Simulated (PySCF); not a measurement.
# Hexatriene (C6H8): electronic excitations at several levels of theory

Aim: compute the electronic excitations of Hexatriene (C6H8) (`C=C/C=C/C=C`) at several levels, and see how far they spread and what each costs.

Computed with PySCF 2.14.0, with density-fitted response routines of our own, on a single molecule in the gas phase. Atoms are numbered from 0 throughout.

## (1) Starting geometry

14 atoms, charge 0, multiplicity 1; geometry from: MMFF94s. The atoms were then displaced at random by about 0.03 Å, so the start is not that level's minimum.

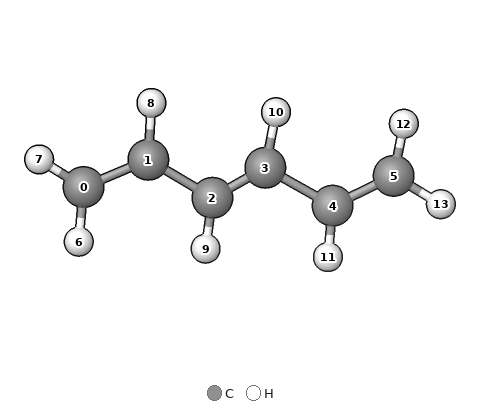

As it starts; carbon grey, hydrogen white, atoms numbered.

## (2) Optimising the geometry at PBE0-D3(BJ)/def2-SVP

What the job is given:

```
{"job": {"xc": "PBE0", "basis": "def2-SVP", "d3": "d3bj", "grid": 1, "shake": 0.03, "kind": "geom"}, "charge": 0, "multiplicity": 1}
C      3.098990    -0.001690    -0.344250
C      1.833070     0.041660     0.252730
C      0.533990     0.002880    -0.479530
C     -0.494900    -0.003070     0.156570
C     -1.858540    -0.075280    -0.577280
C     -3.049490    -0.060520     0.063210
H      3.158070     0.051910    -1.437400
H      4.002960     0.125550     0.205140
H      1.812900     0.090190     1.404730
H      0.633950    -0.015790    -1.510460
H     -0.668640    -0.000280     1.280580
H     -1.800970    -0.071240    -1.613000
H     -3.214180    -0.027260     1.122910
H     -4.006640    -0.100900    -0.485710
```

The run is started by

```
$ OMP_NUM_THREADS=1 python probes_run.py task.json out
```

The driver reads the jobs from task.json and runs them one after another.

What it wrote:

```text
step   0  E = -232.89410495  max force = 0.259175
step   1  E = -232.94087221  max force = 0.042454
step   2  E = -232.94494337  max force = 0.013067
step   3  E = -232.94561275  max force = 0.015295
step   4  E = -232.94608134  max force = 0.007741
step   5  E = -232.94609719  max force = 0.006692
step   6  E = -232.94633922  max force = 0.001834
step   7  E = -232.94634360  max force = 0.001499
step   8  E = -232.94636389  max force = 0.000456
step   9  E = -232.94636253  max force = 0.000642
step  10  E = -232.94636590  max force = 0.000159
optimisation converged
```

Wall time 82 s (1 thread of Arm Neoverse N1, shared host); peak memory 0.5 GiB.

Step by step:

```csv
step,energy from step 0 (eV),largest force component (eV/Å)
0,0.0000,13.3273
1,-1.2726,2.1831
2,-1.3834,0.6719
3,-1.4016,0.7865
4,-1.4143,0.3981
5,-1.4148,0.3441
6,-1.4214,0.0943
7,-1.4215,0.0771
8,-1.4220,0.0234
9,-1.4220,0.0330
10,-1.4221,0.0082
```

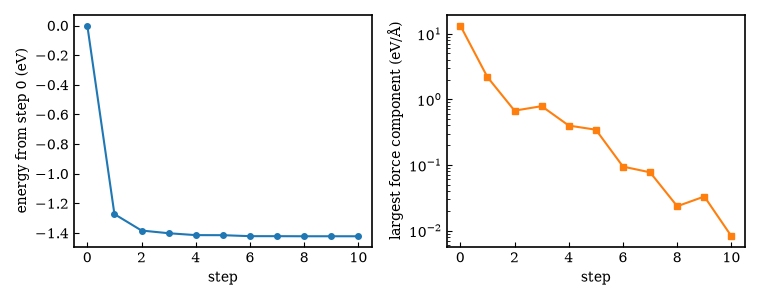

Energy and largest force along the relaxation.

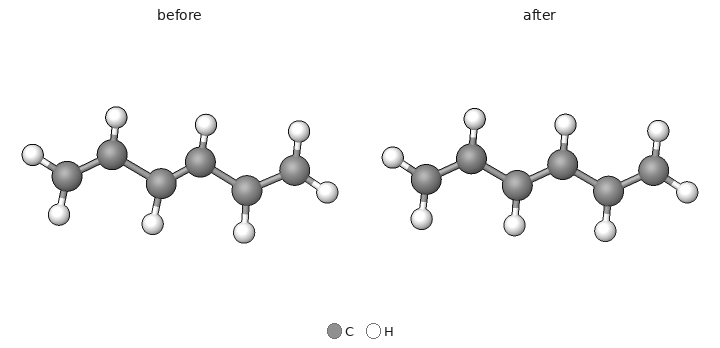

The geometry before (left) and after (right).

Distances of close pairs at the start and the end, largest changes first:

```csv
bond,before (Å),after (Å),change (Å)
C2–C3,1.210,1.352,+0.142
C3–C4,1.550,1.447,-0.103
C2–H9,1.036,1.097,+0.061
C4–H11,1.037,1.097,+0.059
C0–C1,1.400,1.342,-0.058
C1–H8,1.153,1.097,-0.056
C1–C2,1.492,1.447,-0.045
C3–H10,1.137,1.097,-0.040
```

The next job starts from the end point, and lists it.

```csv
at the end point,value
point group (found at 0.08 Å tolerance),C2h
"rotational constants (GHz, main isotopes)","26.502, 1.335, 1.271"
dipole moment (D),0.00
```

## (3) Excited states and response: CAM-B3LYP/def2-SVPD

What the job is given:

```
{"job": {"kind": "uv", "xc": "CAM-B3LYP", "basis": "def2-SVPD", "ip": true}, "charge": 0, "multiplicity": 1}
C      3.063363     0.070916    -0.394888
C      1.873030     0.054621     0.225549
C      0.596820     0.005607    -0.454406
C     -0.599311    -0.011606     0.174661
C     -1.875600    -0.061129    -0.505037
C     -3.066696    -0.077818     0.114021
H      3.134798     0.047659    -1.486792
H      3.999873     0.108968     0.165838
H      1.840735     0.079708     1.321588
H      0.618463    -0.018844    -1.551167
H     -0.620928     0.013031     1.271393
H     -1.842682    -0.085689    -1.601067
H     -3.138416    -0.054001     1.205872
H     -4.002881    -0.115263    -0.447324
```

Level: TDDFT CAM-B3LYP/def2-SVPD, vertical, gas phase, core orbitals frozen in the response.

What it wrote:

```text
coarse grid: 11480 points
cycle   1  E = -233.0181615713  dE =  6.738e-01  |g| = 2.599e-01  |ddm| = 6.643e+00
cycle   2  E = -233.0345455398  dE = -1.638e-02  |g| = 1.562e-01  |ddm| = 1.127e+00
cycle   3  E = -233.0412145861  dE = -6.669e-03  |g| = 2.623e-02  |ddm| = 3.561e-01
cycle   4  E = -233.0414362139  dE = -2.216e-04  |g| = 1.199e-02  |ddm| = 1.009e-01
cycle   5  E = -233.0414764407  dE = -4.023e-05  |g| = 2.613e-03  |ddm| = 2.454e-02
cycle   6  E = -233.0414793325  dE = -2.892e-06  |g| = 9.254e-04  |ddm| = 7.691e-03
final grid: 110224 points
cycle   7  E = -233.0917478983  dE = -2.735e-05  |g| = 2.995e-03  |ddm| = 1.020e-01
cycle   8  E = -233.0917488536  dE = -9.553e-07  |g| = 2.514e-03  |ddm| = 1.366e-02
cycle   9  E = -233.0917505458  dE = -1.692e-06  |g| = 4.178e-04  |ddm| = 4.783e-03
cycle  10  E = -233.0917505866  dE = -4.083e-08  |g| = 1.480e-04  |ddm| = 8.865e-04
cycle  11  E = -233.0917505929  dE = -6.270e-09  |g| = 2.669e-05  |ddm| = 3.461e-04
cycle  12  E = -233.0917505931  dE = -2.079e-10  |g| = 5.740e-06  |ddm| = 6.022e-05
converged SCF energy = -233.0917505931

Static polarisability (au): isotropic 92.401, principal 47.996 64.376 164.831

Singlet excitations
state   eV       nm        f      main configurations
  1   4.9067    252.7   1.12812   H->L 0.98
  2   6.3223    196.1   0.00000   H->L+1 0.94
  3   6.4404    192.5   0.01098   H->L+2 0.90
  4   6.5793    188.4   0.00000   H-1->L 0.49, H->L+4 0.47
  5   6.7289    184.3   0.00000   H->L+3 0.88
  6   7.0448    176.0   0.00072   H->L+6 0.92
  7   7.0686    175.4   0.00000   H->L+4 0.49, H-1->L 0.47
  8   7.1061    174.5   0.00000   H-2->L 0.94
  9   7.3198    169.4   0.02558   H->L+5 0.87
 10   7.5617    164.0   0.01200   H-4->L 0.59, H->L+7 0.29

Triplet excitations (Tamm-Dancoff, eV): 2.5139 4.1676 5.2292 6.2640
Vertical ionisation energy (delta-SCF) = 8.0857 eV
Vertical electron affinity (delta-SCF) = -0.2131 eV
```

It took 1.8 min on 1 thread of Arm Neoverse N1, shared host; peak memory 0.84 GiB.

The orbitals next to the gap, with their largest atomic shares:

```csv
orbital,eV,atoms
HOMO−3,-11.35,"C2 23 %, C3 23 %, C1 15 %"
HOMO−2,-11.25,"C3 14 %, C2 14 %, C4 13 %"
HOMO−1,-9.78,"C4 21 %, C1 21 %, C5 17 %"
HOMO,-7.41,"C5 17 %, C0 17 %, C2 17 %"
LUMO,-0.43,"C0 17 %, C5 17 %, C2 15 %"
LUMO+1,1.72,"H9 17 %, H10 16 %, H11 11 %"
LUMO+2,1.73,"C5 16 %, C0 16 %, C1 8 %"
```

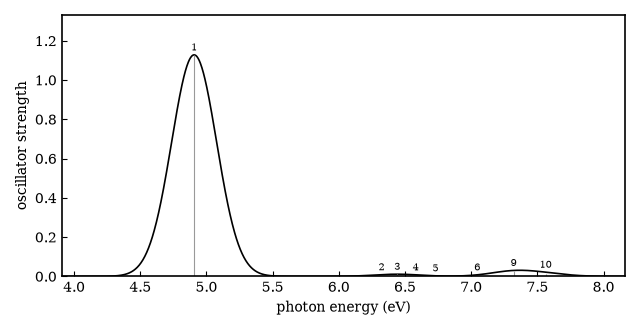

Absorption spectrum from the 10 singlet states computed; above the last one it falls off for lack of states. Lines are broadened to a width of 0.40 eV (Gaussian).

Further results of this job:

```csv
property,computed
dipole moment (D),0.00
polarisability (Å³),13.69
HOMO–LUMO gap (eV),6.98
−ε(HOMO) (eV),7.41
```

## (4) Excited states and response: wB97X-D/def2-SVPD

Same as in step 3 but for these lines:

```diff
@@ -1,2 +1,2 @@
-{"job": {"kind": "uv", "xc": "CAM-B3LYP", "basis": "def2-SVPD", "ip": true}, "charge": 0, "multiplicity": 1}
+{"job": {"kind": "uv", "xc": "wB97X-D", "basis": "def2-SVPD", "ip": true}, "charge": 0, "multiplicity": 1}
 C      3.063363     0.070916    -0.394888
```

Method: TDDFT wB97X-D/def2-SVPD, vertical, gas phase, core orbitals frozen in the response.

What it wrote:

```text
coarse grid: 11480 points
cycle   1  E = -233.0881166540  dE =  7.159e-01  |g| = 2.350e-01  |ddm| = 5.834e+00
cycle   2  E = -233.1049887501  dE = -1.687e-02  |g| = 1.109e-01  |ddm| = 8.785e-01
cycle   3  E = -233.1083869129  dE = -3.398e-03  |g| = 2.696e-02  |ddm| = 3.226e-01
cycle   4  E = -233.1086613311  dE = -2.744e-04  |g| = 1.032e-02  |ddm| = 1.218e-01
cycle   5  E = -233.1086941982  dE = -3.287e-05  |g| = 2.858e-03  |ddm| = 2.438e-02
cycle   6  E = -233.1086987961  dE = -4.598e-06  |g| = 8.268e-04  |ddm| = 1.183e-02
final grid: 110224 points
cycle   7  E = -233.1488325285  dE = -7.244e-05  |g| = 2.246e-03  |ddm| = 1.464e-01
cycle   8  E = -233.1488345794  dE = -2.051e-06  |g| = 1.268e-03  |ddm| = 2.178e-02
cycle   9  E = -233.1488349755  dE = -3.961e-07  |g| = 4.363e-04  |ddm| = 4.492e-03
cycle  10  E = -233.1488350385  dE = -6.301e-08  |g| = 2.222e-04  |ddm| = 2.188e-03
cycle  11  E = -233.1488350520  dE = -1.349e-08  |g| = 2.770e-05  |ddm| = 5.208e-04
cycle  12  E = -233.1488350526  dE = -5.592e-10  |g| = 1.365e-05  |ddm| = 1.976e-04
converged SCF energy = -233.1488350526

Static polarisability (au): isotropic 92.722, principal 49.045 64.314 164.808

Singlet excitations
state   eV       nm        f      main configurations
  1   4.9142    252.3   1.13091   H->L 0.98
  2   6.6695    185.9   0.00000   H->L+2 0.91
  3   6.6791    185.6   0.00000   H-1->L 0.55, H->L+3 0.40
  4   6.7376    184.0   0.01219   H->L+1 0.85
  5   7.0543    175.8   0.00000   H-2->L 0.89
  6   7.0747    175.3   0.00000   H->L+4 0.79, H-1->L+1 0.08
  7   7.0999    174.6   0.00000   H->L+3 0.55, H-1->L 0.41
  8   7.1379    173.7   0.00095   H->L+6 0.88, H-3->L 0.10
  9   7.5457    164.3   0.00002   H-4->L 0.86
 10   7.6884    161.3   0.04524   H->L+5 0.79

Triplet excitations (Tamm-Dancoff, eV): 2.5842 4.2687 5.3556 6.5736
Vertical ionisation energy (delta-SCF) = 8.0580 eV
```

Run time: 74 s. Hardware: 1 thread of Arm Neoverse N1, shared host; peak memory 0.85 GiB.

Key values: HOMO -7.94 eV, LUMO 0.18 eV; lowest singlet 4.91 eV.

## (5) Ultraviolet spectrum: LC-wPBE/def2-SVPD

Same as in step 4 but for these lines:

```diff
@@ -1,2 +1,2 @@
-{"job": {"kind": "uv", "xc": "wB97X-D", "basis": "def2-SVPD", "ip": true}, "charge": 0, "multiplicity": 1}
+{"job": {"kind": "uv", "xc": "LC-wPBE", "basis": "def2-SVPD", "ip": true}, "charge": 0, "multiplicity": 1}
 C      3.063363     0.070916    -0.394888
```

Level: TDDFT LC-wPBE/def2-SVPD, vertical, gas phase, core orbitals frozen in the response.

What it wrote:

```text
coarse grid: 11480 points
cycle   1  E = -232.9957508945  dE =  8.349e-01  |g| = 2.296e-01  |ddm| = 6.008e+00
cycle   2  E = -233.0174470776  dE = -2.170e-02  |g| = 7.085e-02  |ddm| = 9.639e-01
cycle   3  E = -233.0192165729  dE = -1.769e-03  |g| = 4.015e-02  |ddm| = 3.220e-01
cycle   4  E = -233.0197138687  dE = -4.973e-04  |g| = 1.167e-02  |ddm| = 1.059e-01
cycle   5  E = -233.0197662464  dE = -5.238e-05  |g| = 3.419e-03  |ddm| = 2.694e-02
cycle   6  E = -233.0197758517  dE = -9.605e-06  |g| = 8.480e-04  |ddm| = 1.289e-02
final grid: 110224 points
cycle   7  E = -233.0627770117  dE = -2.086e-05  |g| = 3.087e-03  |ddm| = 8.694e-02
cycle   8  E = -233.0627790370  dE = -2.025e-06  |g| = 1.747e-03  |ddm| = 1.331e-02
cycle   9  E = -233.0627798776  dE = -8.406e-07  |g| = 2.065e-04  |ddm| = 3.833e-03
cycle  10  E = -233.0627798929  dE = -1.532e-08  |g| = 1.479e-04  |ddm| = 9.560e-04
cycle  11  E = -233.0627798998  dE = -6.875e-09  |g| = 2.254e-05  |ddm| = 3.771e-04
cycle  12  E = -233.0627799002  dE = -4.192e-10  |g| = 1.148e-05  |ddm| = 8.665e-05
converged SCF energy = -233.0627799002

Static polarisability (au): isotropic 88.770, principal 47.171 62.470 156.668

Singlet excitations
state   eV       nm        f      main configurations
  1   5.1276    241.8   1.15781   H->L 0.97
  2   7.0905    174.9   0.00000   H->L+2 0.81, H->L+3 0.10
  3   7.1520    173.4   0.01151   H->L+1 0.81, H->L+5 0.10
  4   7.2720    170.5   0.00000   H-2->L 0.85
  5   7.2732    170.5   0.00000   H-1->L 0.64, H->L+4 0.28
  6   7.3789    168.0   0.00000   H->L+4 0.64, H-1->L 0.28
  7   7.5063    165.2   0.00000   H->L+3 0.71, H-1->L+1 0.11, H->L+2 0.08
  8   7.6296    162.5   0.00566   H->L+6 0.94
  9   7.7751    159.5   0.00027   H-4->L 0.81, H-2->L+4 0.12
 10   8.0417    154.2   0.00000   H-5->L 0.88

Triplet excitations (Tamm-Dancoff, eV): 2.4786 4.0370 5.0828 6.8607
Vertical ionisation energy (delta-SCF) = 8.1942 eV
```

Wall time 95 s (1 thread of Arm Neoverse N1, shared host); peak memory 0.82 GiB.

This run: HOMO -8.67 eV, LUMO 0.61 eV; lowest singlet 5.13 eV.

[end of part 1 of 2]
